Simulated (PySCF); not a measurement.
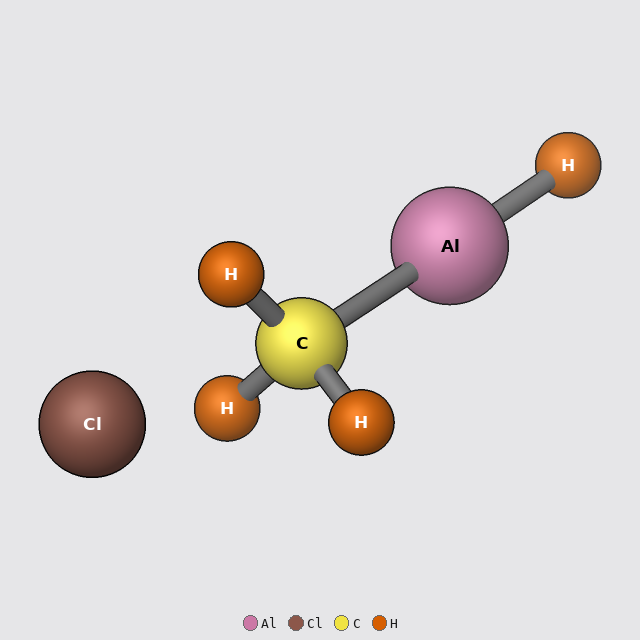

Figure made from data computed with PySCF.

Every bond is drawn as one stick, whatever its order.

Geometry: start.

Count the atoms of each element.

Answer. CH4AlCl, 7 atoms: 1 carbon, 4 hydrogen, 1 aluminium and 1 chlorine. Judged by distances it falls into 2 fragments: CH4Al, Cl.

How many bonds of each kind are drawn?

Answer. 3 C–H, 1 Al–H, 1 C–Al. Sticks follow a distance rule.

Cost: the PBE0-D4/def2-SVP run behind this (7 atoms in its input) took 38 s of wall time on 4 threads of Intel Xeon Platinum 8175M. The host was shared with other jobs.
